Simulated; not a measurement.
## Run report: KAl3, single-point calculation

The run: single-point calculation of KAl3 (Fm-3m, 4 atoms in the cell). Method and program: DFT, PBE, plane waves, PAW, no spin polarisation.

The structure was made by swapping elements on the sites of another compound; it need not be a known phase.

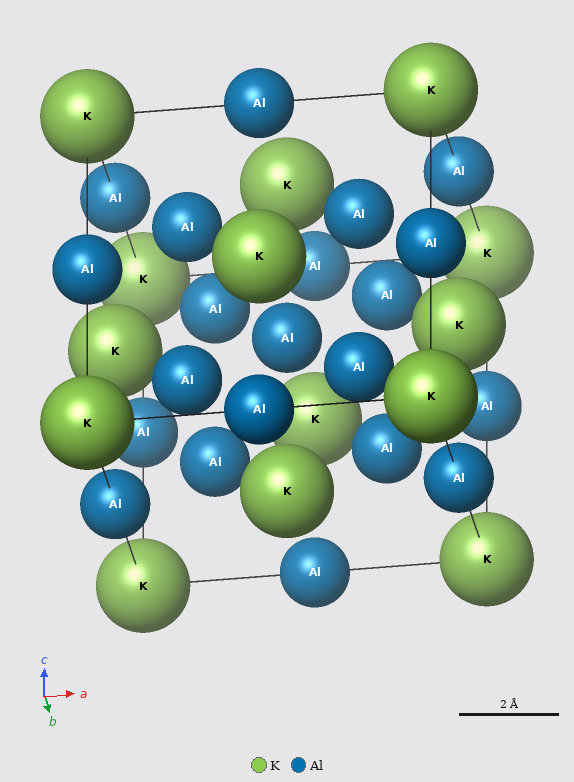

Fig. 1: The input geometry (spheres-only view of the cell 4 times as large as that of the calculation, set on its symmetry axes, seen at an oblique angle).

Results in brief

- outcome: converged
- space group (tolerance 0.01 Å): Fm-3m (225)
- electrons treated: 18
- free energy: −3148.6525 eV
- Fermi energy: 6.211 eV
- gap on the k-point mesh: none (metallic)
- pressure: 0.05 GPa
- largest force (length of the vector): under 0.001 eV/Å
- hardware: 1 thread of Arm Neoverse V2, 24 GiB of memory available, shared host
- wall time: 3.7 s
- peak memory: 0.35 GiB

Remarks

Settings chosen away from the usual ones: scf.occupations.method set to methfessel_paxton (from gaussian); scf.occupations.width set to 0.025 (from 0.1); basis.xc_grid set to 1.

The input
```yaml
crystal:
  lattice:
    - [0.0, 3.5390874977, 3.5390874977]
    - [3.5390874977, 0.0, 3.5390874977]
    - [3.5390874977, 3.5390874977, 0.0]
  atoms:
    - { symbol: K, position: [0.0, 0.0, 0.0] }
    - { symbol: Al, position: [0.5, 0.5, 0.5] }
    - { symbol: Al, position: [0.25, 0.25, 0.25] }
    - { symbol: Al, position: [0.75, 0.75, 0.75] }
basis:
  ecutwfc: 420
  xc_grid: 1
kpoints:
  mp_grid: { grid: [12, 12, 12] }
hamiltonian:
  xc: pbe
scf:
  occupations: { method: methfessel_paxton, width: 0.025 }
output:
  forces: true
  eigenvalues: true
  stress: true
```

Launch command:
```bash
dft run input.yaml --threads 1 --pin off --max-ram 2560MiB --backend cpu --events-out ev --progress --plain --runs-dir out
```

Log
```
Engine: dft, aarch64-unknown-linux-gnu
Pseudopotentials: kind: paw
Pseudopotential: K, paw, valence charge 9, recommended cutoff 420 eV (normal), K.paw
Pseudopotential: Al, paw, valence charge 3, recommended cutoff 420 eV (normal), Al.paw
Functional definition: PBE
  parameter kappa = 0.804
  parameter beta = 0.06672455060314922
  exchange = pbe_x(kappa = kappa, mu = beta*pi^2/3)
  correlation = pbe_c(beta = beta)
Crystal: 4 atoms, lattice volume = 88.655 Å³
Basis set: ecut = 420 eV, 1759 PW (Γ)
Bands: 13, of which v1, the nominal top of the filled ones, is band 9 counted from 1 (8 counted from 0)
Symmetry: 48 space group operations
Space group: Fm-3m (ITA 225), of the structure as read, at distance tolerance 4.5e-5 Å
k-points: 72 of 1728
Non-local potential: K, projectors of the file, l = 0: 3, l = 1: 2, l = 2: 2
Non-local potential: Al, projectors of the file, l = 0: 2, l = 1: 2, l = 2: 1
PAW form: soft (Blöchl's): semilocal exchange-correlation on the pseudo side does not see the compensation charge
PAW one-centre angular grid: K, 110 points (default); XC on 64 Gauss nodes
PAW one-centre angular grid: Al, 110 points (default); XC on 64 Gauss nodes
Initial density: superposition of atomic densities (neutral atoms: chi_scale 0, normalization atom), corrected by the library's trained network
Initial wavefunctions: pseudopotential atomic-orbital guess
Functional: x = pbe(κ = 0.804, μ = 0.2195149727645171), c = pbe(β = 0.06672455060314922)
SCF iter   1: F=—  HF=-3148.653323 eV  |F-HF|=—  |Δ(HF+E_count)|=         —  Δρ=6.44e-4  dr2=7.74e-4  ethr=1.77e-3  ⟨swp⟩=6.8  Hψ=6497  notcnv=0
preconditioner: auto → none  [insulator: Δε(μ)=0.029 eV  Ē_g=9.484 eV  σ=0.025 eV  W_gap=0.73  n_scr=14 (ndim 8)  ℏωp=15.8 eV  f_vac=0.000  D(μ)=2.75/eV (n_scr^D=14)  ε∞_Penn≈3.8]
SCF iter   2: F=—  HF=-3148.652489 eV  |F-HF|=—  |Δ(HF+E_count)|=   8.34e-4  S|Δr|=    0.00e0  Δρ=2.88e-4  dr2=4.92e-5  ethr=4.30e-6  ⟨swp⟩=2.1  Hψ=2161  notcnv=0
SCF iter   3: F=—  HF=-3148.652510 eV  |F-HF|=—  |Δ(HF+E_count)|=   2.07e-5  S|Δr|=    0.00e0  Δρ=1.32e-4  dr2=8.91e-6  ethr=2.73e-7  ⟨swp⟩=2.7  Hψ=1586  notcnv=0
SCF iter   4: F=—  HF=-3148.652521 eV  |F-HF|=—  |Δ(HF+E_count)|=   1.18e-5  S|Δr|=    0.00e0  Δρ=5.07e-5  dr2=1.41e-6  ethr=4.95e-8  ⟨swp⟩=2.0  Hψ=1584  notcnv=0
SCF iter   5: F=-3148.652523 eV  HF=-3148.652523 eV  |F-HF|=7.70e-8  |Δ(HF+E_count)|=   1.96e-6  S|Δr|=    0.00e0  Δρ=1.03e-5  dr2=5.91e-8  ethr=5.56e-10  ⟨swp⟩=2.5  Hψ=3615  notcnv=0
SCF 1 converged in 5 iterations: F = -3148.652523 eV  dr2 = 5.91e-8
  greatest PAW one-centre occupation: 0.988 electrons in one spin orbital (limit 2), on the K atom at site 0 (counted from 0), in its partial waves of l = 0
SCF converged after 5 iterations
Stability not checked: this state was not tested for a lower state beside it, because cold or Methfessel-Paxton smearing, or corrected tetrahedra, fill the levels in a way that the test cannot read (fill_not_monotonic; see scf.lower_state_search)
Free energy (F): -3148.652523 eV
Harris-Foulkes:  -3148.652523 eV  (|F-HF|=7.70e-8)
Internal energy: -3148.652361 eV  (E = F + TS)
E sigma→0 (E₀):  -3148.652483 eV
Entropy (-TS):   -0.000162 eV (-0.040 meV/atom)
Fermi energy:    6.210966 eV
--- Per-component energies (eV) ---
  E_band       = -67.947420
  E_kinetic    = 316.743896
  E_local      = -607.420753  (includes V_loc(G=0)·N_el)
  E_nonlocal   = 45.310481
  E_hartree    = 232.421403
  E_xc         = -251.097054
  E_vxc        = -247.501862  (∫ρ·V_xc dr)
  E_paw        = -2183.662504  (= ΣΔE_a)
  E_vpaw       = -39.920051  (= ΣTr[D̂ρ^β])
  E_aug_tail   = -0.000009  (compensation charges beyond the density's cutoff)
  E_ewald      = -700.947821
  E_smearing   = -0.000162  (= −TS)
  E_closure    = -0.000000  (closes the sum)
  Σ components = -3148.652523   (vs F -3148.652523, Δ=0.00e0)
--- Forces (eV/Å), atoms counted from 1 ---
  atom   1  K     -0.00000000     0.00000000    -0.00000000
  atom   2  Al     0.00000000    -0.00000000     0.00000000
  atom   3  Al     0.00000000    -0.00000000     0.00000000
  atom   4  Al     0.00000000     0.00000000     0.00000000
  max |Σ_I F_I| component: 1.85e-17 eV/Å
--- Stress (GPa, compression-positive) ---
        0.045172      -0.000000      -0.000000
       -0.000000       0.045172      -0.000000
       -0.000000      -0.000000       0.045172
  P = ⅓ Tr σ = 0.0452 GPa (0.452 kbar)
--- Band table (eV; the first three rows and the last of 72) ---
  k-point 0: bands = ["-24.2706", "-7.9165", "-7.9165", "-7.9165", "-2.0517", "5.0506", "5.3767", "5.3767", "5.3767", "6.6262", "6.6262", "6.6262", "7.2966"]
  k-point 1: bands = ["-24.2704", "-7.9260", "-7.9174", "-7.9174", "-1.9795", "4.3451", "5.3430", "5.3430", "5.6960", "6.5062", "6.6075", "6.6075", "8.0057"]
  k-point 2: bands = ["-24.2697", "-7.9517", "-7.9200", "-7.9200", "-1.7675", "3.4507", "5.2388", "5.2388", "5.3694", "6.6077", "6.6077", "7.1194", "9.1853"]
  k-point 71: bands = ["-24.2659", "-7.9983", "-7.9983", "-7.9596", "0.9174", "1.3641", "1.3641", "3.3508", "6.4993", "6.4993", "8.7548", "8.8764", "10.1020"]
```
